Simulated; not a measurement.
# ScF: candidate structures, part 2 of 3

2 trial structures of ScF are relaxed, then compared.

DFT r2SCAN, scalar-relativistic, plane waves, PAW. Earlier steps stand in the parts before.

### Step 6. A loose first relaxation (candidate B)

File input.yaml:

```yaml
crystal:
  lattice:
    - [2.8860484301, 0.0, 0.0]
    - [-1.4430242151, 2.4993912571, 0.0]
    - [0.0, 0.0, 4.3275096611]
  atoms:
    - { symbol: Sc, position: [0.6666666667, 0.3333333333, 0.0] }
    - { symbol: F, position: [0.0, 0.0, 0.5] }
basis:
  ecutwfc: 500
kpoints:
  mp_grid: { grid: [6, 6, 4] }
hamiltonian:
  xc: r2scan
scf:
  occupations: { method: gaussian, width: 0.1 }
  lower_state_search: "off"
output:
  forces: true
  stress: true
  eigenvalues: true
relax:
  adjacent_minimum: "off"
  f_tol: 0.04
  max_steps: 70
  cell: { stress_tol: 0.4 }
```

On the command line:

```bash
$ dft run input.yaml --threads 1 --pin off --max-ram 2560MiB --backend cpu --events-out ev --progress --plain --runs-dir out
```

Output:

```text
Warning: RAYON_NUM_THREADS=1 ignored (pool sized by the plan → 1); use --threads N
[... 10 set-up lines as earlier in the session ...]
Crystal: 2 atoms, lattice volume = 31.216 Å³
Basis set: ecut = 500 eV, 783 PW (Γ), exchange–correlation on 96×96×128 points (64 copies of the dense FFT grid, shifted against one another)
Bands: 13, of which v1, the nominal top of the filled ones, is band 9 counted from 1 (8 counted from 0)
[... 1 set-up line as earlier in the session ...]
Space group: P-6m2 (ITA 187), of the structure as read, at distance tolerance 3.1e-5 Å
k-points: 21 of 144 (time reversal used)
[... 10 set-up lines as earlier in the session ...]
SCF iter   1: F=-2951.077048 eV  HF=-2951.038871 eV  |F-HF|=3.82e-2  |Δ(HF+E_count)|=         —  Δρ=1.40e-2  dr2=4.80e-2  dr2_τ=3.13e-2  ethr=1.77e-3  ⟨swp⟩=4.6  Hψ=1472  notcnv=0
preconditioner: auto → none  [insulator: Δε(μ)=0.854 eV  Ē_g=7.265 eV  σ=0.100 eV  W_gap=0.54  n_scr=2 (ndim 8)  ℏωp=18.8 eV  f_vac=0.000  D(μ)=1.62/eV (n_scr^D=22)  ε∞_Penn≈7.7]
SCF iter   2: F=-2951.093049 eV  HF=-2951.099701 eV  |F-HF|=6.65e-3  |Δ(HF+E_count)|=   6.08e-2  Δρ=7.96e-3  dr2=1.19e-2  dr2_τ=1.78e-3  ethr=2.66e-4  ⟨swp⟩=2.1  Hψ=723  notcnv=0
SCF iter   3: F=-2951.097910 eV  HF=-2951.098573 eV  |F-HF|=6.63e-4  |Δ(HF+E_count)|=   1.13e-3  Δρ=3.77e-3  dr2=3.03e-3  dr2_τ=1.94e-4  ethr=6.63e-5  ⟨swp⟩=2.0  Hψ=530  notcnv=0
SCF iter   4: F=-2951.098617 eV  HF=-2951.098695 eV  |F-HF|=7.80e-5  |Δ(HF+E_count)|=   1.22e-4  Δρ=1.66e-3  dr2=4.52e-4  dr2_τ=4.98e-5  ethr=1.68e-5  ⟨swp⟩=2.0  Hψ=540  notcnv=0
SCF iter   5: F=-2951.098709 eV  HF=-2951.098711 eV  |F-HF|=1.79e-6  |Δ(HF+E_count)|=   1.60e-5  Δρ=3.84e-4  dr2=2.11e-5  dr2_τ=2.58e-6  ethr=2.51e-6  ⟨swp⟩=2.9  Hψ=517  notcnv=0
SCF iter   6: F=-2951.098715 eV  HF=-2951.098715 eV  |F-HF|=3.83e-7  |Δ(HF+E_count)|=   3.46e-6  Δρ=8.13e-5  dr2=1.21e-6  dr2_τ=9.12e-8  ethr=1.17e-7  ⟨swp⟩=3.0  Hψ=452  notcnv=0
SCF iter   7: F=-2951.098715 eV  HF=-2951.098715 eV  |F-HF|=4.46e-9  |Δ(HF+E_count)|=   5.98e-7  Δρ=9.17e-6  dr2=2.06e-8  dr2_τ=1.19e-9  ethr=5.56e-10  ⟨swp⟩=2.2  Hψ=1003  notcnv=0
SCF 1 converged in 7 iterations: F = -2951.098715 eV  dr2 = 2.06e-8
relax step   1: F+E_penalty+E_count = -2951.09871513 eV  Δ(F+E_penalty+E_count) = +0.000e0 eV  max|allowed force component| = 6.939e-18 eV/Å  Δτ_max = 0.0000 Å  P = -5.036 GPa  Ω = 31.216 Å³  (7 SCF iters, dr2 threshold 1.00e-7 eV, accepted)
Crystal: 2 atoms, lattice volume = 30.558 Å³
Basis set: ecut = 500 eV, 759 PW (Γ), exchange–correlation on 96×96×128 points (64 copies of the dense FFT grid, shifted against one another)
[... 2 set-up lines as earlier in the session ...]
iter 1 solved again at ethr=2.10e-4 eV; its pass at ethr=3.10e-3 eV (dr2=3.79e-2 eV) is discarded
SCF iter   1: F=-2951.416027 eV  HF=-2951.415846 eV  |F-HF|=1.81e-4  |Δ(HF+E_count)|=         —  Δρ=9.14e-3  dr2=3.76e-2  dr2_τ=4.37e-2  ethr=2.10e-4  ⟨swp⟩=1.0  Hψ=1931  notcnv=0
preconditioner: auto → none  [metal: Δε(μ)=0.045 eV  Ē_g=7.388 eV  σ=0.100 eV  W_gap=0.25  n_scr=8 (ndim 8)  ℏωp=19.0 eV  f_vac=0.000  D(μ)=1.61/eV (n_scr^D=22)]
SCF iter   2: F=-2951.430006 eV  HF=-2951.438922 eV  |F-HF|=8.92e-3  |Δ(HF+E_count)|=   2.31e-2  Δρ=9.13e-3  dr2=1.46e-2  dr2_τ=1.77e-3  ethr=2.09e-4  ⟨swp⟩=2.3  Hψ=562  notcnv=0
SCF iter   3: F=-2951.436978 eV  HF=-2951.436575 eV  |F-HF|=4.04e-4  |Δ(HF+E_count)|=   2.35e-3  Δρ=2.57e-3  dr2=1.44e-3  dr2_τ=1.39e-4  ethr=8.12e-5  ⟨swp⟩=2.2  Hψ=602  notcnv=0
SCF iter   4: F=-2951.437253 eV  HF=-2951.437185 eV  |F-HF|=6.84e-5  |Δ(HF+E_count)|=   6.10e-4  Δρ=7.52e-4  dr2=1.14e-4  dr2_τ=1.72e-5  ethr=8.01e-6  ⟨swp⟩=2.7  Hψ=500  notcnv=0
SCF iter   5: F=-2951.437277 eV  HF=-2951.437272 eV  |F-HF|=4.46e-6  |Δ(HF+E_count)|=   8.79e-5  Δρ=2.36e-4  dr2=1.04e-5  dr2_τ=8.15e-7  ethr=6.32e-7  ⟨swp⟩=2.7  Hψ=434  notcnv=0
SCF iter   6: F=-2951.437279 eV  HF=-2951.437279 eV  |F-HF|=3.40e-8  |Δ(HF+E_count)|=   6.15e-6  Δρ=3.49e-5  dr2=1.94e-7  dr2_τ=5.49e-8  ethr=1.11e-9  ⟨swp⟩=3.5  Hψ=1306  notcnv=0
SCF 2 converged in 6 iterations: F = -2951.437279 eV  dr2 = 1.94e-7
relax step   2: F+E_penalty+E_count = -2951.43727863 eV  Δ(F+E_penalty+E_count) = -3.386e-1 eV  max|allowed force component| = 1.850e-17 eV/Å  Δτ_max = 0.0000 Å  P = -5.300 GPa  Ω = 30.558 Å³  energy of the carried Pulay correction = +4.317e-4 eV  (6 SCF iters, dr2 threshold 2.00e-7 eV, accepted)
Crystal: 2 atoms, lattice volume = 29.408 Å³
Basis set: ecut = 500 eV, 747 PW (Γ), exchange–correlation on 96×96×128 points (64 copies of the dense FFT grid, shifted against one another)
iter 1 solved again at ethr=3.58e-4 eV; its pass at ethr=3.10e-3 eV (dr2=6.44e-2 eV) is discarded
SCF iter   1: F=-2951.633825 eV  HF=-2951.659065 eV  |F-HF|=2.52e-2  |Δ(HF+E_count)|=         —  Δρ=1.21e-2  dr2=6.46e-2  dr2_τ=4.95e-2  ethr=3.58e-4  ⟨swp⟩=1.0  Hψ=1936  notcnv=0
preconditioner: auto → none  [metal: Δε(μ)=0.075 eV  Ē_g=7.864 eV  σ=0.100 eV  W_gap=0.40  n_scr=8 (ndim 8)  ℏωp=19.4 eV  f_vac=0.000  D(μ)=1.16/eV (n_scr^D=8)]
SCF iter   2: F=-2951.658972 eV  HF=-2951.676409 eV  |F-HF|=1.74e-2  |Δ(HF+E_count)|=   1.73e-2  Δρ=1.23e-2  dr2=2.55e-2  dr2_τ=3.20e-3  ethr=3.58e-4  ⟨swp⟩=2.2  Hψ=552  notcnv=0
SCF iter   3: F=-2951.671590 eV  HF=-2951.671232 eV  |F-HF|=3.58e-4  |Δ(HF+E_count)|=   5.18e-3  Δρ=2.94e-3  dr2=2.00e-3  dr2_τ=1.70e-4  ethr=1.41e-4  ⟨swp⟩=2.0  Hψ=644  notcnv=0
SCF iter   4: F=-2951.671888 eV  HF=-2951.671827 eV  |F-HF|=6.02e-5  |Δ(HF+E_count)|=   5.95e-4  Δρ=6.97e-4  dr2=1.02e-4  dr2_τ=1.79e-5  ethr=1.11e-5  ⟨swp⟩=2.8  Hψ=493  notcnv=0
SCF iter   5: F=-2951.671914 eV  HF=-2951.671909 eV  |F-HF|=5.03e-6  |Δ(HF+E_count)|=   8.17e-5  Δρ=2.42e-4  dr2=1.07e-5  dr2_τ=8.98e-7  ethr=5.67e-7  ⟨swp⟩=2.5  Hψ=451  notcnv=0
SCF iter   6: F=-2951.671916 eV  HF=-2951.671916 eV  |F-HF|=8.79e-9  |Δ(HF+E_count)|=   7.38e-6  Δρ=3.66e-5  dr2=2.34e-7  dr2_τ=5.39e-8  ethr=5.96e-8  ⟨swp⟩=2.2  Hψ=418  notcnv=0
SCF iter   7: F=-2951.671917 eV  HF=-2951.671917 eV  |F-HF|=1.47e-8  |Δ(HF+E_count)|=   8.50e-8  Δρ=1.01e-5  dr2=9.86e-9  dr2_τ=2.42e-9  ethr=1.11e-9  ⟨swp⟩=5.0  Hψ=1286  notcnv=0
SCF 3 converged in 7 iterations: F = -2951.671917 eV  dr2 = 9.86e-9
relax step   3: F+E_penalty+E_count = -2951.67191658 eV  Δ(F+E_penalty+E_count) = -2.346e-1 eV  max|allowed force component| = 3.238e-17 eV/Å  Δτ_max = 0.0000 Å  P = -4.169 GPa  Ω = 29.408 Å³  energy of the carried Pulay correction = +1.209e-3 eV  (7 SCF iters, dr2 threshold 2.00e-7 eV, accepted)
Crystal: 2 atoms, lattice volume = 28.082 Å³
Basis set: ecut = 500 eV, 745 PW (Γ), exchange–correlation on 96×96×128 points (64 copies of the dense FFT grid, shifted against one another)
iter 1 solved again at ethr=4.01e-4 eV; its pass at ethr=3.10e-3 eV (dr2=7.22e-2 eV) is discarded
SCF iter   1: F=-2951.773787 eV  HF=-2951.802064 eV  |F-HF|=2.83e-2  |Δ(HF+E_count)|=         —  Δρ=1.36e-2  dr2=7.33e-2  dr2_τ=5.83e-2  ethr=4.01e-4  ⟨swp⟩=1.0  Hψ=1945  notcnv=0
preconditioner: auto → none  [insulator: Δε(μ)=0.121 eV  Ē_g=8.420 eV  σ=0.100 eV  W_gap=0.60  n_scr=8 (ndim 8)  ℏωp=19.8 eV  f_vac=0.000  D(μ)=0.56/eV (n_scr^D=2)  ε∞_Penn≈6.5]
SCF iter   2: F=-2951.803700 eV  HF=-2951.822959 eV  |F-HF|=1.93e-2  |Δ(HF+E_count)|=   2.09e-2  Δρ=1.33e-2  dr2=2.78e-2  dr2_τ=3.66e-3  ethr=4.01e-4  ⟨swp⟩=2.2  Hψ=558  notcnv=0
SCF iter   3: F=-2951.817577 eV  HF=-2951.817143 eV  |F-HF|=4.34e-4  |Δ(HF+E_count)|=   5.82e-3  Δρ=3.19e-3  dr2=2.10e-3  dr2_τ=1.88e-4  ethr=1.54e-4  ⟨swp⟩=2.0  Hψ=634  notcnv=0
SCF iter   4: F=-2951.817867 eV  HF=-2951.817815 eV  |F-HF|=5.27e-5  |Δ(HF+E_count)|=   6.72e-4  Δρ=6.58e-4  dr2=8.50e-5  dr2_τ=1.74e-5  ethr=1.17e-5  ⟨swp⟩=2.7  Hψ=494  notcnv=0
SCF iter   5: F=-2951.817893 eV  HF=-2951.817888 eV  |F-HF|=5.17e-6  |Δ(HF+E_count)|=   7.33e-5  Δρ=2.33e-4  dr2=8.60e-6  dr2_τ=8.78e-7  ethr=4.72e-7  ⟨swp⟩=2.0  Hψ=433  notcnv=0
SCF iter   6: F=-2951.817896 eV  HF=-2951.817895 eV  |F-HF|=5.62e-8  |Δ(HF+E_count)|=   7.46e-6  Δρ=3.54e-5  dr2=2.35e-7  dr2_τ=4.31e-8  ethr=4.78e-8  ⟨swp⟩=2.3  Hψ=418  notcnv=0
SCF iter   7: F=-2951.817896 eV  HF=-2951.817896 eV  |F-HF|=1.29e-8  |Δ(HF+E_count)|=   1.45e-7  Δρ=9.24e-6  dr2=8.24e-9  dr2_τ=1.72e-9  ethr=1.11e-9  ⟨swp⟩=5.1  Hψ=1315  notcnv=0
SCF 4 converged in 7 iterations: F = -2951.817896 eV  dr2 = 8.24e-9
relax step   4: F+E_penalty+E_count = -2951.81789564 eV  Δ(F+E_penalty+E_count) = -1.460e-1 eV  max|allowed force component| = 3.238e-17 eV/Å  Δτ_max = 0.0000 Å  P = -2.028 GPa  Ω = 28.082 Å³  energy of the carried Pulay correction = +2.143e-3 eV  (7 SCF iters, dr2 threshold 2.00e-7 eV, accepted)
Crystal: 2 atoms, lattice volume = 26.768 Å³
Basis set: ecut = 500 eV, 709 PW (Γ), exchange–correlation on 96×96×128 points (64 copies of the dense FFT grid, shifted against one another)
iter 1 solved again at ethr=3.54e-4 eV; its pass at ethr=3.10e-3 eV (dr2=6.38e-2 eV) is discarded
SCF iter   1: F=-2951.829842 eV  HF=-2951.847997 eV  |F-HF|=1.82e-2  |Δ(HF+E_count)|=         —  Δρ=1.39e-2  dr2=6.52e-2  dr2_τ=6.62e-2  ethr=3.54e-4  ⟨swp⟩=1.0  Hψ=1939  notcnv=0
preconditioner: auto → none  [insulator: Δε(μ)=0.264 eV  Ē_g=8.978 eV  σ=0.100 eV  W_gap=0.73  n_scr=8 (ndim 8)  ℏωp=20.3 eV  f_vac=0.000  D(μ)=0.31/eV (n_scr^D=0)  ε∞_Penn≈6.1]
SCF iter   2: F=-2951.857580 eV  HF=-2951.873854 eV  |F-HF|=1.63e-2  |Δ(HF+E_count)|=   2.59e-2  Δρ=1.27e-2  dr2=2.35e-2  dr2_τ=3.34e-3  ethr=3.54e-4  ⟨swp⟩=2.2  Hψ=557  notcnv=0
SCF iter   3: F=-2951.869343 eV  HF=-2951.868893 eV  |F-HF|=4.50e-4  |Δ(HF+E_count)|=   4.96e-3  Δρ=3.19e-3  dr2=1.65e-3  dr2_τ=1.82e-4  ethr=1.30e-4  ⟨swp⟩=2.0  Hψ=628  notcnv=0
SCF iter   4: F=-2951.869511 eV  HF=-2951.869476 eV  |F-HF|=3.46e-5  |Δ(HF+E_count)|=   5.83e-4  Δρ=5.66e-4  dr2=4.98e-5  dr2_τ=1.42e-5  ethr=9.14e-6  ⟨swp⟩=2.9  Hψ=525  notcnv=0
SCF iter   5: F=-2951.869523 eV  HF=-2951.869521 eV  |F-HF|=2.00e-6  |Δ(HF+E_count)|=   4.54e-5  Δρ=1.82e-4  dr2=3.39e-6  dr2_τ=5.81e-7  ethr=2.77e-7  ⟨swp⟩=2.0  Hψ=434  notcnv=0
SCF iter   6: F=-2951.869524 eV  HF=-2951.869524 eV  |F-HF|=1.03e-7  |Δ(HF+E_count)|=   2.75e-6  Δρ=3.34e-5  dr2=2.31e-7  dr2_τ=3.18e-8  ethr=1.88e-8  ⟨swp⟩=2.1  Hψ=395  notcnv=0
SCF iter   7: F=-2951.869524 eV  HF=-2951.869524 eV  |F-HF|=1.33e-9  |Δ(HF+E_count)|=   5.25e-9  Δρ=8.00e-6  dr2=1.10e-8  dr2_τ=1.29e-9  ethr=1.11e-9  ⟨swp⟩=5.0  Hψ=1263  notcnv=0
SCF 5 converged in 7 iterations: F = -2951.869524 eV  dr2 = 1.10e-8
relax step   5: F+E_penalty+E_count = -2951.86952414 eV  Δ(F+E_penalty+E_count) = -5.163e-2 eV  max|allowed force component| = 2.544e-17 eV/Å  Δτ_max = 0.0000 Å  P = +0.948 GPa  Ω = 26.768 Å³  energy of the carried Pulay correction = +3.111e-3 eV  (7 SCF iters, dr2 threshold 2.00e-7 eV, accepted)
Crystal: 2 atoms, lattice volume = 27.102 Å³
iter 1 solved again at ethr=1.37e-5 eV; its pass at ethr=3.10e-3 eV (dr2=2.47e-3 eV) is discarded
SCF iter   1: F=-2951.868817 eV  HF=-2951.867806 eV  |F-HF|=1.01e-3  |Δ(HF+E_count)|=         —  Δρ=2.56e-3  dr2=2.55e-3  dr2_τ=2.30e-3  ethr=1.37e-5  ⟨swp⟩=1.1  Hψ=1814  notcnv=0
preconditioner: auto → none  [insulator: Δε(μ)=0.285 eV  Ē_g=9.269 eV  σ=0.100 eV  W_gap=0.66  n_scr=8 (ndim 8)  ℏωp=20.2 eV  f_vac=0.000  D(μ)=0.27/eV (n_scr^D=0)  ε∞_Penn≈5.7]
SCF iter   2: F=-2951.869789 eV  HF=-2951.870460 eV  |F-HF|=6.71e-4  |Δ(HF+E_count)|=   2.65e-3  Δρ=2.36e-3  dr2=8.73e-4  dr2_τ=1.16e-4  ethr=1.37e-5  ⟨swp⟩=2.0  Hψ=524  notcnv=0
SCF iter   3: F=-2951.870239 eV  HF=-2951.870252 eV  |F-HF|=1.27e-5  |Δ(HF+E_count)|=   2.09e-4  Δρ=4.09e-4  dr2=5.22e-5  dr2_τ=3.79e-6  ethr=4.85e-6  ⟨swp⟩=2.0  Hψ=440  notcnv=0
SCF iter   4: F=-2951.870248 eV  HF=-2951.870248 eV  |F-HF|=5.70e-7  |Δ(HF+E_count)|=   3.92e-6  Δρ=9.33e-5  dr2=1.71e-6  dr2_τ=1.69e-7  ethr=2.90e-7  ⟨swp⟩=2.7  Hψ=423  notcnv=0
SCF iter   5: F=-2951.870248 eV  HF=-2951.870248 eV  |F-HF|=9.38e-8  |Δ(HF+E_count)|=   7.85e-7  Δρ=3.53e-5  dr2=1.27e-7  dr2_τ=1.83e-8  ethr=1.11e-9  ⟨swp⟩=5.2  Hψ=1303  notcnv=0
SCF 6 converged in 5 iterations: F = -2951.870248 eV  dr2 = 1.27e-7
relax step   6: F+E_penalty+E_count = -2951.87024846 eV  Δ(F+E_penalty+E_count) = -7.243e-4 eV  max|allowed force component| = 1.850e-17 eV/Å  Δτ_max = 0.0000 Å  P = -0.077 GPa  Ω = 27.102 Å³  energy of the carried Pulay correction = +2.861e-3 eV  (5 SCF iters, dr2 threshold 2.00e-7 eV, accepted)
Basis set: ecut = 500 eV, 709 PW (Γ), exchange–correlation on 96×96×108 points (64 copies of the dense FFT grid, shifted against one another)
Initial wavefunctions: pseudopotential atomic-orbital guess (no wavefunctions were taken with the density)
iter 1 solved again at ethr=6.95e-8 eV; its pass at ethr=3.10e-3 eV (dr2=1.25e-5 eV) is discarded
SCF iter   1: F=-2951.868222 eV  HF=-2951.868157 eV  |F-HF|=6.51e-5  |Δ(HF+E_count)|=         —  Δρ=7.11e-4  dr2=1.23e-5  dr2_τ=9.66e-5  ethr=6.95e-8  ⟨swp⟩=2.3  Hψ=2078  notcnv=0
preconditioner: auto → none  [insulator: Δε(μ)=0.303 eV  Ē_g=9.215 eV  σ=0.100 eV  W_gap=0.67  n_scr=8 (ndim 8)  ℏωp=20.2 eV  f_vac=0.000  D(μ)=0.27/eV (n_scr^D=0)  ε∞_Penn≈5.8]
SCF iter   2: F=-2951.868224 eV  HF=-2951.868210 eV  |F-HF|=1.36e-5  |Δ(HF+E_count)|=   5.34e-5  Δρ=3.45e-4  dr2=2.90e-6  dr2_τ=8.62e-6  ethr=6.84e-8  ⟨swp⟩=2.2  Hψ=466  notcnv=0
SCF iter   3: F=-2951.868228 eV  HF=-2951.868229 eV  |F-HF|=5.76e-7  |Δ(HF+E_count)|=   1.87e-5  Δρ=6.56e-5  dr2=7.47e-7  dr2_τ=8.19e-8  ethr=1.61e-8  ⟨swp⟩=2.0  Hψ=511  notcnv=0
SCF iter   4: F=-2951.868228 eV  HF=-2951.868228 eV  |F-HF|=3.89e-8  |Δ(HF+E_count)|=   9.40e-7  Δρ=1.39e-5  dr2=8.96e-9  dr2_τ=1.50e-8  ethr=4.15e-9  ⟨swp⟩=2.0  Hψ=353  notcnv=0
SCF iter   5: F=-2951.868228 eV  HF=-2951.868228 eV  |F-HF|=5.77e-10  |Δ(HF+E_count)|=   4.08e-8  Δρ=3.08e-6  dr2=7.62e-10  dr2_τ=4.66e-10  ethr=7.11e-12  ⟨swp⟩=4.0  Hψ=912  notcnv=0
SCF 7 converged in 5 iterations: F = -2951.868228 eV  dr2 = 7.62e-10
relax step   7: F+E_penalty+E_count = -2951.86822804 eV  Δ(F+E_penalty+E_count) = +2.020e-3 eV  max|allowed force component| = 3.469e-17 eV/Å  Δτ_max = 0.0000 Å  P = -0.096 GPa  Ω = 27.102 Å³  stress off target by 2.59e-1 GPa  SCF on the basis re-selected at this cell (its energy is not comparable with the rows above)  (5 SCF iters)
basis re-selected at this cell: Δ(F+E_penalty+E_count) = +2.020e-3 eV, ΔP = -0.019 GPa vs the last step (what re-selecting the basis moved, of the pressure what is left beyond the Pulay correction that the steps carried, after the strain that the cell walked since its last selection, with what the two solves' SCF thresholds leave and, on support functions, any second-order correction that the steps lacked; it is no measure of the basis error at this ecutwfc). The dense FFT grid was sized anew with the basis: this SCF ran on 24×24×27 points, the steps before it on 24×24×32, so part of this shift can come from that change (see relax.cell in the input reference). This SCF's stress stands 2.59e-1 GPa from its target on what of the cell is left free (relax.cell.stress_tol is 4.00e-1 GPa) and its largest allowed force component is 3.47e-17 eV/Å (relax.f_tol is 4.00e-2 eV/Å): within both
SCF converged after 5 iterations
Free energy (F): -2951.868228 eV
Harris-Foulkes:  -2951.868228 eV  (|F-HF|=5.77e-10)
Internal energy: -2951.866862 eV  (E = F + TS)
E sigma→0 (E₀):  -2951.867545 eV
Entropy (-TS):   -0.001366 eV (-0.683 meV/atom)
Fermi energy:    12.674096 eV
--- Per-component energies (eV) ---
  E_band       = -171.831216
  E_kinetic    = 472.943833
  E_local      = -1224.699363  (includes V_loc(G=0)·N_el)
  E_nonlocal   = 157.440771
  E_hartree    = 428.593615
  E_xc         = -181.000595
  E_vxc        = -260.089638  (∫ρ·V_xc dr)
  E_paw        = -1168.039614  (= ΣΔE_a)
  E_vpaw       = -192.627964  (= ΣTr[D̂ρ^β])
  E_aug_tail   = 0.001044  (compensation charges beyond the density's cutoff)
  E_vtau       = 18.012025  (kinetic-family band-sum trace: ∫τ·v_τ [+ j·A + Jᵃ·Aᵃ] dr)
  E_ewald      = -1436.836671
  E_core_change = -0.269883  (= ΣΔE_core)
  E_smearing   = -0.001366  (= −TS)
  E_closure    = 0.000000  (closes the sum)
  Σ components = -2951.868228   (vs F -2951.868228, Δ=0.00e0)
--- Forces (eV/Å), atoms counted from 1 ---
  atom   1  Sc    -0.00000000     0.00000000     0.00000000
  atom   2  F      0.00000000     0.00000000     0.00000000
  max |Σ_I F_I| component: 1.11e-16 eV/Å
--- Stress (GPa, compression-positive) ---
       -0.258607       0.000000       0.000000
        0.000000      -0.258607       0.000000
        0.000000       0.000000       0.230126
  P = ⅓ Tr σ = -0.0957 GPa (-0.957 kbar)
--- Band table (eV; the first three rows and the last of 21) ---
  k-point 0: bands = ["-39.6722", "-17.5585", "-16.8869", "-16.8869", "-16.2412", "3.4965", "4.2585", "4.2585", "9.4211", "12.3508", "14.0837", "14.0837", "15.7268"]
  k-point 1: bands = ["-39.6657", "-17.9627", "-16.8817", "-16.8817", "-15.8047", "2.8683", "4.2666", "4.2666", "10.3546", "13.3530", "13.9025", "13.9025", "15.6358"]
  k-point 2: bands = ["-39.6592", "-18.2462", "-16.8765", "-16.8765", "-15.4878", "2.3514", "4.2741", "4.2741", "11.1772", "13.7694", "13.7694", "15.4922", "15.4922"]
  k-point 20: bands = ["-39.5290", "-17.5535", "-17.3788", "-17.3716", "-15.9496", "2.8293", "3.1822", "3.3823", "12.6432", "14.3401", "14.5145", "14.8379", "15.5100"]
--- Relaxed structure (6 steps of the walk, 6 accepted, 1 SCFs on fresh bases) ---
  F+E_penalty+E_count = -2951.86822804 eV   max|allowed force component| = 3.469e-17 eV/Å   (the final SCF, on the basis selected at the relaxed cell)
  cell:  # Å, volume = 27.1021 Å³
    - [2.9979022883932145, 2.9986317776066187e-11, 0.0]
    - [-1.4989511442225765, 2.596259539797033, 0.0]
    - [0.0, 0.0, 3.4820628933205384]
  atoms:
    - { symbol: Sc, position: [0.6666666666666665, 0.33333333333333337, 0.0] }
    - { symbol: F, position: [-2.7755575615628914e-17, -2.696958623784592e-34, 0.5] }
```

Wall time 19 s (1 thread of Arm Neoverse V2, shared host); peak memory 0.37 GiB.

Step by step:

| step | energy from step 1 (eV/cell) | largest force component (eV/Å) | pressure (GPa) | volume (Å³) |
| --- | --- | --- | --- | --- |
| 1 | 0.0000 | 0.0000 | -5.04 | 31.22 |
| 2 | -0.3386 | 0.0000 | -5.30 | 30.56 |
| 3 | -0.5732 | 0.0000 | -4.17 | 29.41 |
| 4 | -0.7192 | 0.0000 | -2.03 | 28.08 |
| 5 | -0.7708 | 0.0000 | 0.95 | 26.77 |
| 6 | -0.7715 | 0.0000 | -0.08 | 27.10 |
| 7 | -0.7695 | 0.0000 | -0.10 | 27.10 |

Step 1 is the start. Step 7 repeats the geometry before it on a plane-wave basis chosen anew for that cell, so its energy need not be comparable with the rows above.

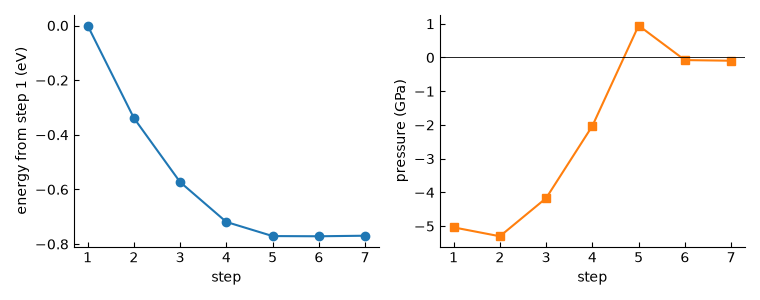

Energy and pressure along the relaxation.

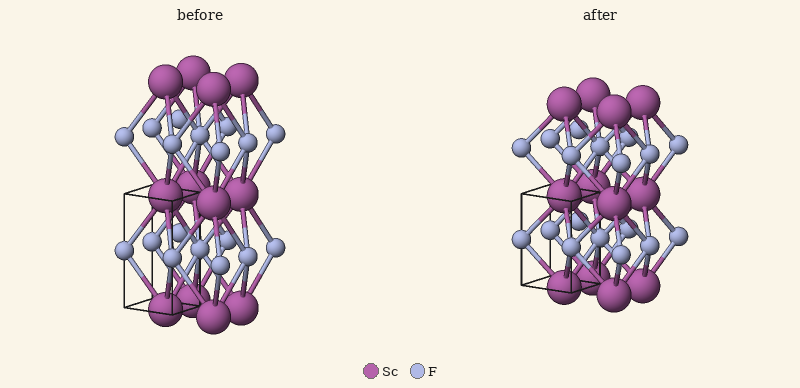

The structure before (left) and after (right) the relaxation, drawn at the same scale.

|  | before | after | change |
| --- | --- | --- | --- |
| a (Å) | 2.886 | 2.998 | +3.9 % |
| b (Å) | 2.886 | 2.998 | +3.9 % |
| c (Å) | 4.328 | 3.482 | -19.5 % |
| volume (Å³/atom) | 15.61 | 13.55 | -13.2 % |
| shortest distance (Å) | 2.731 | 2.455 | -10.1 % |
| space group (0.01 Å) | P-6m2 | P-6m2 | same |

Forces and stress were held to the start's 12 operations: a distortion of lower symmetry was not tested.

(Continued in part 3 of 3.)
